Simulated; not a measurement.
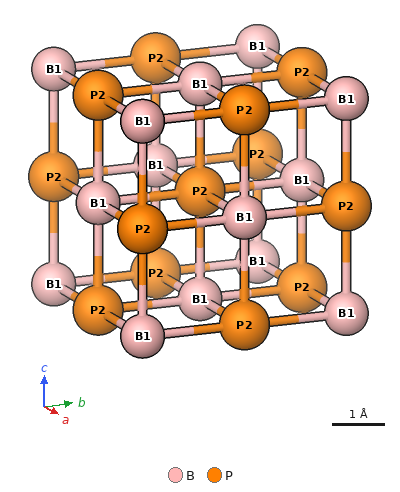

Figure 1. The input geometry (ball-and-stick view of the cell 4 times as large as that of the calculation, set on its symmetry axes, seen slightly off an axis; atoms are numbered from 1 in the order of the input).

BP: single-point calculation

System: BP (Fm-3m, 2 atoms in the cell).
Method: DFT, r2SCAN, plane waves, PAW, no spin polarisation.

The structure was built on a prototype by a generator. The geometry comes from this level: r2SCAN. It belongs to a series of runs on one base structure; here: drawn settings. Figures and captions count atoms from 1; the log counts them from 0 in places.

**Input file**
```yaml
crystal:
  lattice:
    - [0.0, 2.1554244777, 2.1554244777]
    - [2.1554244777, 0.0, 2.1554244777]
    - [2.1554244777, 2.1554244777, 0.0]
  atoms:
    - { symbol: B, position: [0.0, 0.0, 0.0] }
    - { symbol: P, position: [0.5, 0.5, 0.5] }
kpoints:
  mp_grid: { grid: [10, 10, 10] }
hamiltonian:
  xc: r2scan
scf:
  occupations: { method: fermi_dirac, width: 0.02 }
output:
  optics:
    e_range: [0, 15]
    de: 0.05
    sigma: 0.05
    scissors: 0
    scheme: fermi_dirac
    drude_damping: 0.02
    bands: scf
    kdotp_interpolation: "off"
  write_density: true
  write_potential: true
  elf: true
  volumetric_format: npy
```

Machine: 4 threads of Arm Neoverse N1, 54 GiB of memory available, shared host.

Launch command:
```bash
dft run input.yaml --threads 4 --pin off --max-ram 3686MiB --backend cpu --events-out ev --progress --plain --runs-dir out
```

**The program's output**
```
Engine: dft, aarch64-unknown-linux-gnu
Pseudopotentials: kind: paw
Pseudopotential: B, paw, valence charge 3, recommended cutoff 500 eV (meta_gga), B.paw
Pseudopotential: P, paw, valence charge 5, recommended cutoff 500 eV (meta_gga), P.paw
Functional definition: r2SCAN
  parameter k0 = 0.174
  parameter k1 = 0.065
  parameter a1 = 4.9479
  exchange = r2scan_x(k0 = k0, k1 = k1, a1 = a1)
  correlation = r2scan_c
Crystal: 2 atoms, lattice volume = 20.028 Å³
Basis set: ecut = 500 eV, 531 PW (Γ), exchange–correlation on 96×96×96 points (64 copies of the dense FFT grid, shifted against one another)
Bands: 8, of which v1, the nominal top of the filled ones, is band 4 counted from 1 (3 counted from 0)
Symmetry: 48 space group operations
Space group: Fm-3m (ITA 225), of the structure as read, at distance tolerance 2.7e-5 Å
k-points: 47 of 1000
Non-local potential: B, projectors of the file, l = 0: 2, l = 1: 2, l = 2: 1
Non-local potential: P, projectors of the file, l = 0: 2, l = 1: 2, l = 2: 2
PAW form: soft (Blöchl's): semilocal exchange-correlation on the pseudo side does not see the compensation charge
PAW frozen core: B, regenerated for the run's functional (the file was generated under x = pbe(κ = 0.804, μ = 0.2195149727645171), c = pbe(β = 0.06672455060314922))
PAW frozen core: P, regenerated for the run's functional (the file was generated under x = pbe(κ = 0.804, μ = 0.2195149727645171), c = pbe(β = 0.06672455060314922))
PAW one-centre angular grid: B, 302 points (default); XC on 160 Gauss nodes
PAW one-centre angular grid: P, 302 points (default); XC on 160 Gauss nodes
Initial density: superposition of atomic densities (neutral atoms: chi_scale 0, normalization atom), corrected by the library's trained network
Initial wavefunctions: pseudopotential atomic-orbital guess
Functional: x = r2scan, c = r2scan; τ floored in thin density (d = 2e-4 eV/Å³)
SCF iter   1: F=—  HF=-914.206323 eV  |F-HF|=—  |Δ(HF+E_count)|=         —  Δρ=3.85e-3  dr2=1.53e-3  dr2_τ=7.79e-2  ethr=1.77e-3  ⟨swp⟩=6.3  Hψ=3401  notcnv=0
preconditioner: auto → none  [insulator: Δε(μ)=0.057 eV  Ē_g=13.689 eV  σ=0.020 eV  W_gap=0.61  n_scr=0 (ndim 8)  ℏωp=23.5 eV  f_vac=0.000  D(μ)=1.46/eV (n_scr^D=14)  ε∞_Penn≈3.9]
SCF iter   2: F=—  HF=-914.262088 eV  |F-HF|=—  |Δ(HF+E_count)|=   5.58e-2  Δρ=2.74e-3  dr2=6.74e-4  dr2_τ=3.37e-5  ethr=1.91e-5  ⟨swp⟩=2.6  Hψ=1157  notcnv=0  defer=7
SCF iter   3: F=—  HF=-914.262656 eV  |F-HF|=—  |Δ(HF+E_count)|=   5.69e-4  Δρ=5.16e-4  dr2=6.77e-5  dr2_τ=4.82e-6  ethr=8.42e-6  ⟨swp⟩=2.1  Hψ=722  notcnv=0  defer=7
SCF iter   4: F=—  HF=-914.262638 eV  |F-HF|=—  |Δ(HF+E_count)|=   1.81e-5  Δρ=1.96e-4  dr2=6.27e-6  dr2_τ=4.85e-7  ethr=8.46e-7  ⟨swp⟩=2.4  Hψ=546  notcnv=0  defer=7
SCF iter   5: F=—  HF=-914.262639 eV  |F-HF|=—  |Δ(HF+E_count)|=   3.42e-7  Δρ=4.67e-5  dr2=2.26e-7  dr2_τ=1.36e-8  ethr=7.84e-8  ⟨swp⟩=2.4  Hψ=555  notcnv=0  defer=7
SCF iter   6: F=—  HF=-914.262640 eV  |F-HF|=—  |Δ(HF+E_count)|=   1.30e-6  Δρ=2.26e-6  dr2=4.64e-10  dr2_τ=5.12e-11  ethr=2.82e-9  ⟨swp⟩=2.0  Hψ=556  notcnv=0  defer=7
SCF iter   7: F=—  HF=-914.262640 eV  |F-HF|=—  |Δ(HF+E_count)|=  3.85e-10  Δρ=1.93e-6  dr2=4.43e-10  dr2_τ=1.54e-11  ethr=5.79e-12  ⟨swp⟩=2.0  Hψ=559  notcnv=0  defer=7
SCF iter   8: F=—  HF=-914.262640 eV  |F-HF|=—  |Δ(HF+E_count)|=  5.26e-10  Δρ=5.63e-7  dr2=3.71e-11  dr2_τ=1.30e-12  ethr=5.53e-12  ⟨swp⟩=2.2  Hψ=560  notcnv=0  defer=7
SCF iter   9: F=-914.262640 eV  HF=-914.262640 eV  |F-HF|=5.68e-13  |Δ(HF+E_count)|=  5.35e-11  Δρ=8.52e-8  dr2=8.97e-13  dr2_τ=2.98e-14  ethr=1.00e-12  ⟨swp⟩=2.6  Hψ=861  notcnv=0
SCF 1 converged in 9 iterations: F = -914.262640 eV  dr2 = 8.97e-13
  greatest PAW one-centre occupation: 0.791 electrons in one spin orbital (limit 2), on the P atom at site 1 (counted from 0), in its partial waves of l = 0
SCF converged after 9 iterations
Free energy (F): -914.262640 eV
Harris-Foulkes:  -914.262640 eV  (|F-HF|=5.68e-13)
Internal energy: -914.260139 eV  (E = F + TS)
E sigma→0 (E₀):  -914.261390 eV
Entropy (-TS):   -0.002501 eV (-1.250 meV/atom)
Fermi energy:    11.879203 eV
--- Per-component energies (eV) ---
  E_band       = 38.630809
  E_kinetic    = 119.144474
  E_local      = -21.629409  (includes V_loc(G=0)·N_el)
  E_nonlocal   = 44.243899
  E_hartree    = 4.882569
  E_xc         = -90.336452
  E_vxc        = -107.675680  (∫ρ·V_xc dr)
  E_paw        = -655.501010  (= ΣΔE_a)
  E_vpaw       = -10.384501  (= ΣTr[D̂ρ^β])
  E_aug_tail   = -0.000001  (compensation charges beyond the density's cutoff)
  E_vtau       = 5.166891  (kinetic-family band-sum trace: ∫τ·v_τ [+ j·A + Jᵃ·Aᵃ] dr)
  E_ewald      = -314.954925
  E_core_change = -0.109284  (= ΣΔE_core)
  E_smearing   = -0.002501  (= −TS)
  E_closure    = 0.000000  (closes the sum)
  Σ components = -914.262640   (vs F -914.262640, Δ=0.00e0)
--- Band table (eV; the first three rows and the last of 47) ---
  k-point 0: bands = ["-5.9680", "11.9690", "11.9690", "11.9690", "19.1347", "20.1836", "20.1836", "20.1836"]
  k-point 1: bands = ["-5.7419", "10.5949", "11.9003", "11.9003", "19.2161", "19.6163", "19.6163", "20.7050"]
  k-point 2: bands = ["-5.0668", "7.8526", "11.7971", "11.7971", "17.4141", "17.4141", "18.6582", "20.5882"]
  k-point 46: bands = ["1.4456", "3.5875", "4.1852", "4.9357", "14.4646", "18.3199", "19.8231", "24.1438"]
```

**File v_z.tsv**
```
# z_ang	v_es[eV]	v_tot[eV]
# format = dft-planar-average/11
# xc	r2scan
# density_cutoff_ev	2000
# datasets	B=:simpson_from_first_knot:soft:shift=0	P=:simpson_from_first_knot:soft:shift=0
# lattice	0.000000000	2.155424478	2.155424478
# lattice	2.155424478	0.000000000	2.155424478
# lattice	2.155424478	2.155424478	0.000000000
# sites	2
# site	5	0.000000000	0.000000000	0.000000000
# site	15	2.155424478	2.155424478	2.155424478
0.000000	3.066207e0	-9.093800e0
0.127010	3.247070e0	-8.926949e0
0.254019	3.750363e0	-8.499814e0
0.381029	4.447931e0	-7.969140e0
0.508038	5.042592e0	-7.639770e0
0.635048	5.140246e0	-7.804854e0
0.762058	4.483408e0	-8.534130e0
0.889067	3.114073e0	-9.832070e0
1.016077	1.367919e0	-1.150830e1
1.143086	-3.156660e-1	-1.315247e1
1.270096	-1.636629e0	-1.447735e1
1.397106	-2.470334e0	-1.530711e1
1.524115	-2.754491e0	-1.557226e1
1.651125	-2.470334e0	-1.530711e1
1.778134	-1.636629e0	-1.447735e1
1.905144	-3.156660e-1	-1.315247e1
2.032154	1.367919e0	-1.150830e1
2.159163	3.114073e0	-9.832070e0
2.286173	4.483408e0	-8.534130e0
2.413183	5.140246e0	-7.804854e0
2.540192	5.042592e0	-7.639770e0
2.667202	4.447931e0	-7.969140e0
2.794211	3.750363e0	-8.499814e0
2.921221	3.247070e0	-8.926949e0
```

**Results in brief**

| quantity | value |
| --- | --- |
| outcome | converged |
| space group (tolerance 0.01 Å) | Fm-3m (225) |
| electrons treated | 8 |
| free energy | −914.2626 eV |
| Fermi energy | 11.879 eV |
| band gap | none (metallic) |
| wall time | 1.8 s (CPU time 5.1 s) |
| peak memory | 0.31 GiB |

**Notes**

Settings chosen away from the usual ones: drawn settings. The program warns: the optical spectrum is taken on partly filled bands.
